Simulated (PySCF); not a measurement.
**NEVPT2(2,4)/def2-SVP run of BSiH5 (boranylsilane)**

What is the vertical ionisation energy of BSiH5 (boranylsilane) at NEVPT2(2,4)/def2-SVP? The job is set up through a Python script.

The results are computed with PySCF 2.14.0.

2 further runs of the same task are left out: 2 set aside as unsound or not needed.

### 1 The structure to begin with

BSiH5: 7 atoms, total charge 0, spin state singlet. As SMILES, `B[SiH3]`. Geometry: relaxed at PBE0-D4/def2-TZVP.

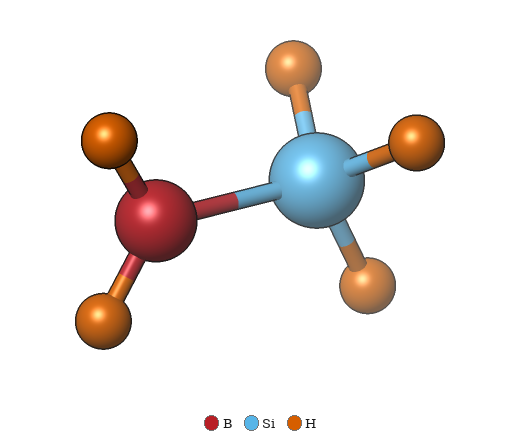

The structure, seen from a chosen angle (boron red, silicon blue, hydrogen orange).

### 2 The energy at NEVPT2(2,4)/def2-SVP

Contents of calc.py:

```python
# B[SiH3]
import numpy
from pyscf import gto, scf, mp, mcscf, mrpt

molecule = gto.Mole()
molecule.atom = '''
B     -0.043200    -1.189000     0.204300
Si     0.089100     0.785300    -0.148500
H     -1.126000    -1.690600     0.290100
H      0.906400    -1.902500     0.335400
H     -0.616000     1.093400    -1.427200
H     -0.623600     1.516700     0.939600
H      1.474500     1.318800    -0.239500
'''
molecule.max_memory = 1860
molecule.verbose = 4
molecule.basis = 'def2-svp'
molecule.charge = 0
molecule.build()

mf = molecule.RHF()
mf.conv_tol = 1e-10
mf.kernel()
if not mf.converged:
    mf = mf.newton().run(mf.mo_coeff, mf.mo_occ)

pt = mp.MP2(scf.addons.convert_to_uhf(mf)).run()
noons, natorbs = mcscf.addons.make_natural_orbitals(pt)
print('natural occupations', numpy.round(noons[:40], 4))
cas = mcscf.CASSCF(mf, 4, 2)
cas.fix_spin_(ss=0.0)
cas.natorb = True
cas.kernel(natorbs)
e_pt2 = mrpt.NEVPT(cas).kernel()
e_final = cas.e_tot + e_pt2
print(f'total energy: {e_final:.8f} hartree')
```

Run with:

```
$ OMP_NUM_THREADS=1 python calc.py
```

Output:

```text
PySCF version 2.14.0

[INPUT] num. atoms = 7
[INPUT] num. electrons = 24
[INPUT] charge = 0
[INPUT] spin (= nelec alpha-beta = 2S) = 0
[INPUT] symmetry False subgroup None
[INPUT] Mole.unit = angstrom
[INPUT] Symbol           X                Y                Z      unit          X                Y                Z       unit  Magmom
[INPUT]  1 B     -0.043200000000  -1.189000000000   0.204300000000 AA   -0.081636168581  -2.246884362108   0.386071047249 Bohr   0.0
[INPUT]  2 Si     0.089100000000   0.785300000000  -0.148500000000 AA    0.168374597699   1.484001925621  -0.280624329498 Bohr   0.0
[INPUT]  3 H     -1.126000000000  -1.690600000000   0.290100000000 AA   -2.127831616260  -3.194770986190   0.548209548736 Bohr   0.0
[INPUT]  4 H      0.906400000000  -1.902500000000   0.335400000000 AA    1.712847759306  -3.595203951985   0.633814142179 Bohr   0.0
[INPUT]  5 H     -0.616000000000   1.093400000000  -1.427200000000 AA   -1.164071292732   2.066226544599  -2.697017124979 Bohr   0.0
[INPUT]  6 H     -0.623600000000   1.516700000000   0.939600000000 AA   -1.178433211279   2.866147613128   1.775586666641 Bohr   0.0
[INPUT]  7 H      1.474500000000   1.318800000000  -0.239500000000 AA    2.786401170671   2.492170813076  -0.452589406833 Bohr   0.0

nuclear repulsion = 47.5644489591819
number of shells = 29
number of NR pGTOs = 95
number of NR cGTOs = 57
basis = def2-svp
ecp = {}

******** <class 'pyscf.scf.hf.RHF'> ********
method = RHF
initial guess = minao
damping factor = 0
level_shift factor = 0
DIIS = <class 'pyscf.scf.diis.CDIIS'>
diis_start_cycle = 1
diis_space = 8
diis_damp = 0
SCF conv_tol = 1e-10
SCF conv_tol_grad = None
SCF max_cycles = 50
direct_scf = True
direct_scf_tol = 1e-13
Set gradient conv threshold to 1e-05
Initial guess from minao.
init E= -316.025651113002
  HOMO = -0.283153647172615  LUMO = -0.0387130772616908  gap/eV = 6.65157
cycle= 1 E= -316.336269005218  delta_E= -0.311  |g|= 0.243  |ddm|= 2.09
  HOMO = -0.43896676722566  LUMO = 0.0172986903759322  gap/eV = 12.41562
cycle= 2 E= -316.366876397853  delta_E= -0.0306  |g|= 0.0644  |ddm|= 0.347
  HOMO = -0.411372996417379  LUMO = 0.0518660610961499  gap/eV = 12.60538
cycle= 3 E= -316.369500172514  delta_E= -0.00262  |g|= 0.016  |ddm|= 0.127
  HOMO = -0.421220970975241  LUMO = 0.0453274965260428  gap/eV = 12.69543
cycle= 4 E= -316.369686894327  delta_E= -0.000187  |g|= 0.00272  |ddm|= 0.0376
  HOMO = -0.421497769784311  LUMO = 0.0454015018321443  gap/eV = 12.70498
cycle= 5 E= -316.369694823636  delta_E= -7.93e-06  |g|= 0.000596  |ddm|= 0.00995
  HOMO = -0.421534934888113  LUMO = 0.0454538400172804  gap/eV = 12.70741
cycle= 6 E= -316.3696952183  delta_E= -3.95e-07  |g|= 9.54e-05  |ddm|= 0.00233
  HOMO = -0.421534517151919  LUMO = 0.0454719976021534  gap/eV = 12.70789
cycle= 7 E= -316.369695226299  delta_E= -8e-09  |g|= 1.75e-05  |ddm|= 0.000292
  HOMO = -0.421531722045856  LUMO = 0.0454719709068212  gap/eV = 12.70782
cycle= 8 E= -316.369695226533  delta_E= -2.35e-10  |g|= 3.65e-06  |ddm|= 5.28e-05
  HOMO = -0.421532003050645  LUMO = 0.0454724113983191  gap/eV = 12.70784
cycle= 9 E= -316.369695226546  delta_E= -1.32e-11  |g|= 5.15e-07  |ddm|= 1.55e-05
  HOMO = -0.421531942154986  LUMO = 0.0454724302744101  gap/eV = 12.70784
Extra cycle  E= -316.369695226547  delta_E= -3.98e-13  |g|= 2.09e-07  |ddm|= 1.6e-06
converged SCF energy = -316.369695226547

******** <class 'pyscf.mp.ump2.UMP2'> ********
nocc = (np.int64(12), np.int64(12)), nmo = (57, 57)
E(UMP2) = -316.570199653844  E_corr = -0.200504427296866
E(SCS-UMP2) = -316.58584631789  E_corr = -0.216151091343189
E_corr(same-spin) = -0.0282164093227504
E_corr(oppo-spin) = -0.172288017974116
natural occupations [2.0000e+00 1.9998e+00 1.9998e+00 1.9995e+00 1.9995e+00 1.9995e+00
 1.9810e+00 1.9770e+00 1.9735e+00 1.9725e+00 1.9718e+00 1.9629e+00
 1.5800e-02 1.5700e-02 1.5100e-02 1.2400e-02 1.0600e-02 1.0100e-02
 8.9000e-03 8.3000e-03 7.6000e-03 6.7000e-03 6.5000e-03 5.2000e-03
 4.6000e-03 4.0000e-03 3.9000e-03 3.6000e-03 2.6000e-03 2.5000e-03
 2.2000e-03 2.0000e-03 1.7000e-03 1.6000e-03 1.5000e-03 1.4000e-03
 1.0000e-03 8.0000e-04 7.0000e-04 6.0000e-04]

******** <class 'pyscf.mcscf.mc1step.CASSCF'> ********
CAS (1e+1e, 4o), ncore = 11, nvir = 42
max_cycle_macro = 50
max_cycle_micro = 4
conv_tol = 1e-07
conv_tol_grad = None
orbital rotation max_stepsize = 0.02
orbital rotation threshold for CI restart = 0.01
augmented hessian ah_max_cycle = 30
augmented hessian ah_conv_tol = 1e-12
augmented hessian ah_linear dependence = 1e-14
augmented hessian ah_level shift = 1e-08
augmented hessian ah_start_tol = 2.5
augmented hessian ah_start_cycle = 3
augmented hessian ah_grad_trust_region = 3
kf_trust_region = 3
kf_interval = 4
ci_response_space = 4
ci_grad_trust_region = 3
with_dep4 0
natorb = True
canonicalization = True
sorting_mo_energy = False
ao2mo_level = 2
internal_rotation = False
******** <class 'pyscf.fci.addons.SpinPenaltyFCISolver'> ********
max. cycles = 50
conv_tol = 1e-08
davidson only = True
linear dependence = 1e-12
level shift = 0.001
max iter space = 12
nroots = 1
pspace_size = 400
spin = None
CASCI E = -316.381020083336  S^2 = 0.0000000
Set conv_tol_grad to 0.000316228
macro iter   1 ( 21 JK    4 micro), CASSCF E = -316.390540197317  dE = -9.52011398e-03  S^2 = 0.0000000
               |grad[o]|=0.0164  |grad[c]|=0.0288  |ddm|=0.0172  |maxRot[o]|=0.279
macro iter   2 ( 15 JK    4 micro), CASSCF E = -316.391685443748  dE = -1.14524643e-03  S^2 = 0.0000000
               |grad[o]|=0.00707  |grad[c]|=0.00325  |ddm|=0.00777  |maxRot[o]|=0.122
macro iter   3 (  7 JK    2 micro), CASSCF E = -316.391686377164  dE = -9.33416288e-07  S^2 = 0.0000000
               |grad[o]|=0.000544  |grad[c]|=4.94e-05  |ddm|=0.000225  |maxRot[o]|=0.00287
macro iter   4 (  3 JK    1 micro), CASSCF E = -316.391686380898  dE = -3.73393050e-09  S^2 = 0.0000000
               |grad[o]|=3.09e-05  |grad[c]|=1.43e-05  |ddm|=3.02e-05  |maxRot[o]|=0.000713
1-step CASSCF converged in   4 macro ( 46 JK  11 micro) steps
CASSCF canonicalization
Natural occ [1.96461443 0.01582403 0.01268044 0.0068811 ]
Natural orbital (expansion on meta-Lowdin AOs) in CAS space
               #1        #2        #3        #4
0 B 1s           0.00227   0.00000  -0.00406   0.00052
0 B 2s          -0.41724   0.00013  -0.41662   0.04650
0 B 3s           0.02538  -0.00003   0.06408   0.01646
0 B 2px          0.06152   0.00248   0.02032  -0.41057
0 B 2py          0.58911  -0.12298   0.46664  -0.00493
0 B 2pz         -0.10520  -0.68637  -0.08366  -0.00060
0 B 3px          0.00239   0.00039   0.02677   0.01926
0 B 3py          0.04021  -0.01946   0.17733   0.01109
0 B 3pz         -0.00719  -0.10841  -0.03168  -0.00191
0 B 3dxy        -0.00785   0.00545  -0.00413   0.38346
0 B 3dyz         0.01366   0.35084   0.05482   0.01794
0 B 3dz^2        0.01967  -0.11213   0.08253   0.00500
0 B 3dxz         0.00142   0.03798   0.00075  -0.06838
0 B 3dx2-y2      0.03997  -0.06504   0.15292   0.08040
1 Si 1s          0.00027  -0.00000   0.00055  -0.00005
1 Si 2s          0.00852   0.00000  -0.00113  -0.00013
1 Si 3s         -0.31584  -0.00014   0.43407  -0.04107
1 Si 4s          0.03031  -0.00002   0.04835   0.01867
1 Si 2px         0.00009   0.00000   0.00006   0.00005
1 Si 2py         0.00343  -0.00001   0.00141  -0.00013
1 Si 2pz        -0.00061  -0.00008  -0.00025   0.00002
1 Si 3px         0.00278  -0.00110   0.03898   0.35902
1 Si 3py         0.57083   0.05411  -0.53623   0.03769
1 Si 3pz        -0.10209   0.30152   0.09614  -0.00544
1 Si 4px        -0.00300   0.00017  -0.01131  -0.09115
1 Si 4py        -0.06275  -0.00828   0.06200  -0.04304
1 Si 4pz         0.01121  -0.04622  -0.01114   0.00737
1 Si 3dxy       -0.00393  -0.00544  -0.03421  -0.45246
1 Si 3dyz        0.02017  -0.36501  -0.03801  -0.00313
1 Si 3dz^2       0.02861   0.11666  -0.05516  -0.01711
1 Si 3dxz        0.00073  -0.03832   0.00608   0.08110
1 Si 3dx2-y2     0.05966   0.06762  -0.10868   0.02217
2 H 1s           0.00823  -0.00000   0.03380   0.31970
2 H 2s           0.00987   0.00001  -0.01942   0.06592
2 H 2px         -0.00283   0.00012  -0.00174   0.03464
2 H 2py          0.00383  -0.00573   0.03711   0.03494
2 H 2pz         -0.00070  -0.03194  -0.00666  -0.00612
3 H 1s           0.00907   0.00000  -0.01113  -0.31788
3 H 2s           0.00837   0.00001  -0.02736  -0.05339
3 H 2px          0.00329   0.00011   0.01435   0.02524
3 H 2py          0.00294  -0.00576   0.02918  -0.04170
3 H 2pz         -0.00051  -0.03213  -0.00518   0.00755
4 H 1s           0.06689   0.22389  -0.04816   0.13357
4 H 2s           0.01261   0.04874   0.01124   0.02797
4 H 2px          0.00149   0.03128  -0.00504  -0.01507
4 H 2py         -0.00321  -0.00439   0.01188  -0.00476
4 H 2pz          0.00408   0.02580  -0.00729   0.04019
5 H 1s           0.06690  -0.22396  -0.04831   0.13341
5 H 2s           0.01261  -0.04877   0.01121   0.02793
5 H 2px          0.00151  -0.03143  -0.00510  -0.01485
5 H 2py         -0.00443   0.01302   0.01367  -0.01840
5 H 2pz         -0.00271   0.02251   0.00271  -0.03613
6 H 1s           0.06089   0.00013  -0.09667  -0.23242
6 H 2s           0.01107   0.00002   0.00514  -0.05441
6 H 2px         -0.00328   0.00007   0.01169   0.04187
6 H 2py         -0.00465  -0.00509   0.01813   0.01560
6 H 2pz          0.00082  -0.02838  -0.00322  -0.00267
<CAS-nat-orb|mo-hf>  12     7       -0.48973760
<CAS-nat-orb|mo-hf>  12     12       0.86222674
<CAS-nat-orb|mo-hf>  13     13       0.78097839
<CAS-nat-orb|mo-hf>  14     17       0.52166763
<CAS-nat-orb|mo-hf>  14     28      -0.53506759
<CAS-nat-orb|mo-hf>  15     14       0.62406312
<CAS-nat-orb|mo-hf>  15     29       0.46811965
CASSCF energy = -316.391686380898
CASCI E = -316.391686380898  E(CI) = -1.56932999097677  S^2 = 0.0000000

******** <class 'pyscf.mrpt.nevpt2.NEVPT'> ********
NEVPT2 (1e+1e, 4o), ncore = 11, nvir = 42
root = 0
Natural occ [1.96461443 0.01582403 0.01268044 0.0068811 ]
Natural orbital (expansion on meta-Lowdin AOs) in CAS space
               #1        #2        #3        #4
0 B 1s           0.00227   0.00000  -0.00406   0.00052
0 B 2s          -0.41724   0.00013  -0.41662   0.04650
0 B 3s           0.02538  -0.00003   0.06408   0.01646
0 B 2px          0.06152   0.00248   0.02032  -0.41057
0 B 2py          0.58911  -0.12298   0.46664  -0.00493
0 B 2pz         -0.10520  -0.68637  -0.08366  -0.00060
0 B 3px          0.00239   0.00039   0.02677   0.01926
0 B 3py          0.04021  -0.01946   0.17733   0.01109
0 B 3pz         -0.00719  -0.10841  -0.03168  -0.00191
0 B 3dxy        -0.00785   0.00545  -0.00413   0.38346
0 B 3dyz         0.01366   0.35084   0.05482   0.01794
0 B 3dz^2        0.01967  -0.11213   0.08253   0.00500
0 B 3dxz         0.00142   0.03798   0.00075  -0.06838
0 B 3dx2-y2      0.03997  -0.06504   0.15292   0.08040
1 Si 1s          0.00027  -0.00000   0.00055  -0.00005
1 Si 2s          0.00852   0.00000  -0.00113  -0.00013
1 Si 3s         -0.31584  -0.00014   0.43407  -0.04107
1 Si 4s          0.03031  -0.00002   0.04835   0.01867
1 Si 2px         0.00009   0.00000   0.00006   0.00005
1 Si 2py         0.00343  -0.00001   0.00141  -0.00013
1 Si 2pz        -0.00061  -0.00008  -0.00025   0.00002
1 Si 3px         0.00278  -0.00110   0.03898   0.35902
1 Si 3py         0.57083   0.05411  -0.53623   0.03769
1 Si 3pz        -0.10209   0.30152   0.09614  -0.00544
1 Si 4px        -0.00300   0.00017  -0.01131  -0.09115
1 Si 4py        -0.06275  -0.00828   0.06200  -0.04304
1 Si 4pz         0.01121  -0.04622  -0.01114   0.00737
1 Si 3dxy       -0.00393  -0.00544  -0.03421  -0.45246
1 Si 3dyz        0.02017  -0.36501  -0.03801  -0.00313
1 Si 3dz^2       0.02861   0.11666  -0.05516  -0.01711
1 Si 3dxz        0.00073  -0.03832   0.00608   0.08110
1 Si 3dx2-y2     0.05966   0.06762  -0.10868   0.02217
2 H 1s           0.00823  -0.00000   0.03380   0.31970
2 H 2s           0.00987   0.00001  -0.01942   0.06592
2 H 2px         -0.00283   0.00012  -0.00174   0.03464
2 H 2py          0.00383  -0.00573   0.03711   0.03494
2 H 2pz         -0.00070  -0.03194  -0.00666  -0.00612
3 H 1s           0.00907   0.00000  -0.01113  -0.31788
3 H 2s           0.00837   0.00001  -0.02736  -0.05339
3 H 2px          0.00329   0.00011   0.01435   0.02524
3 H 2py          0.00294  -0.00576   0.02918  -0.04170
3 H 2pz         -0.00051  -0.03213  -0.00518   0.00755
4 H 1s           0.06689   0.22389  -0.04816   0.13357
4 H 2s           0.01261   0.04874   0.01124   0.02797
4 H 2px          0.00149   0.03128  -0.00504  -0.01507
4 H 2py         -0.00321  -0.00439   0.01188  -0.00476
4 H 2pz          0.00408   0.02580  -0.00729   0.04019
5 H 1s           0.06690  -0.22396  -0.04831   0.13341
5 H 2s           0.01261  -0.04877   0.01121   0.02793
5 H 2px          0.00151  -0.03143  -0.00510  -0.01485
5 H 2py         -0.00443   0.01302   0.01367  -0.01840
5 H 2pz         -0.00271   0.02251   0.00271  -0.03613
6 H 1s           0.06089   0.00013  -0.09667  -0.23242
6 H 2s           0.01107   0.00002   0.00514  -0.05441
6 H 2px         -0.00328   0.00007   0.01169   0.04187
6 H 2py         -0.00465  -0.00509   0.01813   0.01560
6 H 2pz          0.00082  -0.02838  -0.00322  -0.00267
<CAS-nat-orb|mo-hf>  12     7       -0.48973760
<CAS-nat-orb|mo-hf>  12     12       0.86222674
<CAS-nat-orb|mo-hf>  13     13       0.78097839
<CAS-nat-orb|mo-hf>  14     17       0.52166763
<CAS-nat-orb|mo-hf>  14     28      -0.53506759
<CAS-nat-orb|mo-hf>  15     14       0.62406312
<CAS-nat-orb|mo-hf>  15     29       0.46811965
Sr    (-1)',   E = -0.00000000001632
Si    (+1)',   E = -0.00119330030379
Sijrs (0)  ,   E = -0.12236316898333
Sijr  (+1) ,   E = -0.01515466128235
Srsi  (-1) ,   E = -0.01051443816058
Srs   (-2) ,   E = -0.00243418618662
Sij   (+2) ,   E = -0.00288444745066
Sir   (0)' ,   E = -0.02329928378501
Nevpt2 Energy = -0.177843486168665
total energy: -316.56952987 hartree
```

It took 1.9 s on 1 thread of Arm Neoverse V2, shared host; peak memory 0.15 GiB.

(Continued in part 2 of 2.)
